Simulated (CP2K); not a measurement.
**One shape, several levels: SCl2O2 (sulfuryl chloride)**

Aim: a comparison of 3 runs (AM1, PM3, PM6) of SCl2O2 (sulfuryl chloride). 

Program for the calculation: CP2K 2026.2.

11 further runs of the same task are left out: 9 that didn't finish, 2 set aside as unsound or not needed.

### 1 The molecule

The species is SCl2O2 (5 atoms), meant as a singlet with charge 0. As SMILES, `O=S(=O)(Cl)Cl`. The S2–Cl4 distance was set to 4.428 Å, away from the relaxed value. At this shape a bond of the SMILES string is far longer than usual.

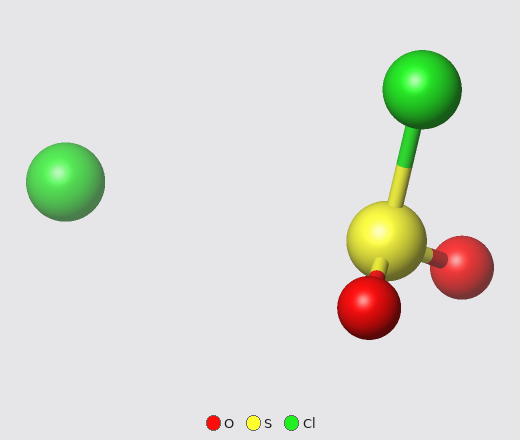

Viewed from a chosen angle; oxygen red, sulfur yellow, chlorine green.

### 2 A single-point energy at AM1 (run 1)

Contents of calc.inp:

```
&force_eval
    method QS
    &dft
        ! Quickstep
        &qs
            method AM1
            eps_default 1.0E-10
            &se
                &coulomb
                    cutoff [angstrom] 50
                    rc_range [angstrom] 0
                &end
                &exchange
                    cutoff [angstrom] 50
                    rc_range [angstrom] 0
                &end
            &end
        &end
        ! isolated system
        &poisson
            periodic NONE
            poisson_solver ANALYTIC
        &end
        &scf
            scf_guess ATOMIC
            eps_scf 1.0E-06
            max_scf 100
            added_mos 4
            &diagonalization
                algorithm STANDARD
            &end
            &mixing
                method DIRECT_P_MIXING
                alpha 0.4
            &end
        &end
        ! extra output
        &print
            &moments
                periodic F
                reference COM
                max_moment 1
            &end
            &mo ON
                energies T
                occupation_numbers T
                ndigits 6
                &each
                    qs_scf 0
                &end
                add_last NUMERIC
            &end
            &hirshfeld OFF
            &end
        &end
    &end
    ! structure
    &subsys
        &cell
            abc 12.2 15 12.8
            periodic NONE
        &end
        &coord
            O      1.035423     2.666746    -1.699849
            S      0.100823     2.493246    -0.651049
            O     -1.212377     3.020146    -0.694249
            Cl    -0.209600    -1.845200     0.179900
            Cl     0.963023     3.130846     1.052351
        &end
        &topology
            &center_coordinates
            &end
        &end
    &end
&end
&global
    project calc
    run_type ENERGY
    print_level MEDIUM
&end
```

Command:

```sh
OMP_NUM_THREADS=1 cp2k.psmp -i calc.inp > calc.out 2>&1
```

What it wrote:

```text
CP2K| version string:                                       CP2K version 2026.2
[...]
 GLOBAL| Method name                                                        CP2K
[...]
 GLOBAL| Run type                                                         ENERGY
[...]
                             - Atoms:                                          5
[...]
                             - Spherical basis functions:                     20
[...]
 Number of electrons:                                                         32
[...]
     1 P_Mix/Diag. 0.40E+00    0.0     0.80080319       -54.3213210944 -5.43E+01
[...]
    35 DIIS/Diag.  0.77E-06    0.0     0.00000084       -57.9615697013  6.01E-12
  *** SCF run converged in    35 steps ***
  Core-core repulsion energy [eV]:                           1979.81403676149944
  Core Hamiltonian energy [eV]:                             -2637.90551385184654
  Two-electron integral energy [eV]:                        -1838.24608996257393
  Electronic energy [eV]:                                   -3557.02855883313350
  Total energy [eV]:                                        -1577.21452207163406
  Atomic reference energy [eV]:                              1578.88716681749065
  Heat of formation [kcal/mol]:                                38.57210722366072
[...]
 SE_DIPOLE| Moment [Debye]         -0.33452277      -4.33662153       0.77819802
 SE_DIPOLE| Derivative [a.u.]       0.00000000       0.00000000       0.00000000
 ENERGY| Total FORCE_EVAL ( QS ) energy [hartree]            -57.961569701337368
[...]
```

Run time: 0.3 s. Hardware: 1 thread of Arm Neoverse V1, shared host.

### 3 The energy at PM3 (run 2)

Contents of molecule.inp:

```
&GLOBAL
  PROJECT molecule
  RUN_TYPE ENERGY
  PRINT_LEVEL MEDIUM
&END GLOBAL

&FORCE_EVAL
  METHOD QUICKSTEP
  &DFT
    &QS
      METHOD PM3
      EPS_DEFAULT 1.0E-10
      &SE
        &COULOMB
          CUTOFF [angstrom] 50
          RC_RANGE [angstrom] 0
        &END COULOMB
        &EXCHANGE
          CUTOFF [angstrom] 50
          RC_RANGE [angstrom] 0
        &END EXCHANGE
      &END SE
    &END QS
    &POISSON
      PERIODIC NONE
      POISSON_SOLVER ANALYTIC
    &END POISSON
    &SCF
      SCF_GUESS ATOMIC
      EPS_SCF 1.0E-06
      MAX_SCF 80
      ADDED_MOS 8
      &DIAGONALIZATION
        ALGORITHM STANDARD
      &END DIAGONALIZATION
      &MIXING
        METHOD DIRECT_P_MIXING
        ALPHA 0.4
      &END MIXING
    &END SCF
    &PRINT
      &MOMENTS
        PERIODIC F
        REFERENCE COM
        MAX_MOMENT 1
      &END MOMENTS
      &MO ON
        ENERGIES T
        OCCUPATION_NUMBERS T
        NDIGITS 6
        &EACH
          QS_SCF 0
        &END EACH
        ADD_LAST NUMERIC
      &END MO
      &HIRSHFELD OFF
      &END HIRSHFELD
    &END PRINT
  &END DFT
  &SUBSYS
    &CELL
      ABC 10.2 13 10.8
      PERIODIC NONE
    &END CELL
    &COORD
      UNIT bohr
      O      1.9566659     5.0394196    -3.2122491
      S      0.1905279     4.7115521    -1.2303043
      O     -2.2910605     5.7072488    -1.3119405
      Cl    -0.3960866    -3.4869226     0.3399617
      Cl     1.8198497     5.9164415     1.9886552
    &END COORD
    &TOPOLOGY
      &CENTER_COORDINATES
      &END CENTER_COORDINATES
    &END TOPOLOGY
  &END SUBSYS
&END FORCE_EVAL
```

Command:

```sh
OMP_NUM_THREADS=1 cp2k.psmp -i molecule.inp > molecule.out 2>&1
```

What it wrote:

```text
CP2K| version string:                                       CP2K version 2026.2
[...]
 GLOBAL| Method name                                                        CP2K
[...]
 GLOBAL| Run type                                                         ENERGY
[...]
 *** WARNING in qs_environment.F:2210 :: More added MOs requested than     ***
 *** available. The full set of unoccupied MOs will be used. Use           ***
 *** 'ADDED_MOS -1' to always use all available MOs and to get rid of this ***
[...]
                             - Atoms:                                          5
[...]
                             - Spherical basis functions:                     20
[...]
 Number of electrons:                                                         32
[...]
     1 P_Mix/Diag. 0.40E+00    0.0     0.79150988       -47.5420453908 -4.75E+01
[...]
    30 DIIS/Diag.  0.38E-06    0.0     0.00000043       -51.5345681047  1.10E-12
  *** SCF run converged in    30 steps ***
  Core-core repulsion energy [eV]:                           1935.98436942365470
  Core Hamiltonian energy [eV]:                             -2224.85032573092349
  Two-electron integral energy [eV]:                        -2226.92191654387670
  Electronic energy [eV]:                                   -3338.31128400286161
  Total energy [eV]:                                        -1402.32691457920714
  Atomic reference energy [eV]:                              1403.08712031749064
  Heat of formation [kcal/mol]:                                17.53076217872785
[...]
 SE_DIPOLE| Moment [Debye]         -0.61258301      -4.65529913       0.26866173
 SE_DIPOLE| Derivative [a.u.]       0.00000000       0.00000000       0.00000000
 ENERGY| Total FORCE_EVAL ( QS ) energy [hartree]            -51.534568104713692
[...]
```

It took 0.3 s on 1 thread of Arm Neoverse V1, shared host.

### 4 A single-point energy at PM6 (run 3)

Contents of gas.inp:

```
&GLOBAL
    PROJECT gas
    RUN_TYPE ENERGY
    PRINT_LEVEL MEDIUM
&END

&FORCE_EVAL
    METHOD QS
    &DFT
        &QS
            METHOD PM6
            EPS_DEFAULT 1.0E-10
            &SE
                &COULOMB
                    CUTOFF [angstrom] 50
                    RC_RANGE [angstrom] 0
                &END
                &EXCHANGE
                    CUTOFF [angstrom] 50
                    RC_RANGE [angstrom] 0
                &END
            &END
        &END
        &POISSON
            PERIODIC NONE
            POISSON_SOLVER ANALYTIC
        &END
        ! SCF settings
        &SCF
            SCF_GUESS ATOMIC
            EPS_SCF 1.0E-06
            MAX_SCF 100
            &DIAGONALIZATION
                ALGORITHM STANDARD
            &END
            &MIXING
                METHOD DIRECT_P_MIXING
                ALPHA 0.4
            &END
        &END
        ! extra output
        &PRINT
            &MOMENTS
                PERIODIC F
                REFERENCE COM
                MAX_MOMENT 1
            &END
            &MO ON
                ENERGIES T
                OCCUPATION_NUMBERS T
                NDIGITS 6
                &EACH
                    QS_SCF 0
                &END
                ADD_LAST NUMERIC
            &END
            &HIRSHFELD OFF
            &END
        &END
    &END
    &SUBSYS
        &CELL
            ABC 12.2 15 12.8
            PERIODIC NONE
        &END
        &COORD
            O      1.035423     2.666746    -1.699849
            S      0.100823     2.493246    -0.651049
            O     -1.212377     3.020146    -0.694249
            Cl    -0.209600    -1.845200     0.179900
            Cl     0.963023     3.130846     1.052351
        &END
        &TOPOLOGY
            &CENTER_COORDINATES
            &END
        &END
    &END
&END
```

Command:

```sh
OMP_NUM_THREADS=1 cp2k.psmp -i gas.inp > gas.out 2>&1
```

What it wrote:

```text
CP2K| version string:                                       CP2K version 2026.2
[...]
 GLOBAL| Method name                                                        CP2K
[...]
 GLOBAL| Run type                                                         ENERGY
[...]
                             - Atoms:                                          5
[...]
                             - Spherical basis functions:                     35
[...]
 Number of electrons:                                                         32
[...]
     1 P_Mix/Diag. 0.40E+00    0.0     1.31406343       -42.8368814560 -4.28E+01
[...]
    38 DIIS/Diag.  0.46E-06    0.0     0.00000023       -46.3702480223 -2.62E-11
  *** SCF run converged in    38 steps ***
  Core-core repulsion energy [eV]:                           1864.81466734083733
  Core Hamiltonian energy [eV]:                             -2072.54112336550270
  Two-electron integral energy [eV]:                        -2108.14432486726037
  Electronic energy [eV]:                                   -3126.61328579913334
  Total energy [eV]:                                        -1261.79861845829555
  Atomic reference energy [eV]:                              1262.37527931749082
  Heat of formation [kcal/mol]:                                13.29811637986217
[...]
 SE_DIPOLE| Moment [Debye]         -1.10686528      -8.51626567       0.52132615
 SE_DIPOLE| Derivative [a.u.]       0.00000000       0.00000000       0.00000000
 ENERGY| Total FORCE_EVAL ( QS ) energy [hartree]            -46.370248022291541
[...]
```

Run time: 0.32 s. Hardware: 1 thread of Arm Neoverse V1, shared host.

### 5 Overview of the runs

| run | level | iteration cap | cell | energy (Eh) | dipole moment (D) | HOMO energy (eV) | LUMO energy (eV) | wall time |
| --- | --- | --- | --- | --- | --- | --- | --- | --- |
| 1 | AM1 | 100 | (12.2, 15, 12.8) | -57.961570 | 4.42 | -9.36 | -6.13 | 0.3 s |
| 2 | PM3 | 80 | (10.2, 13, 10.8) | -51.534568 | 4.70 | -8.58 | -5.34 | 0.3 s |
| 3 | PM6 | 100 | (12.2, 15, 12.8) | -46.370248 | 8.60 | -8.97 | – | 0.32 s |

### 6 Summary of results

```
                quantity          value
     run 3: total energy   -46.37025 Eh
    run 3: dipole moment         8.60 D
      run 3: HOMO energy       -8.97 eV
run 3: heat of formation  13.3 kcal/mol
```

What this shows: The dipole moment (its size) runs from 4.42 D (AM1) to 8.60 D (PM6). In runs 1, 2, 3 a closed-shell determinant meets a far-stretched bond, which it describes badly. Force-field and semi-empirical energies have zeros of their own, so their totals don't compare. All runs together took 0.92 s, the longest 0.32 s.
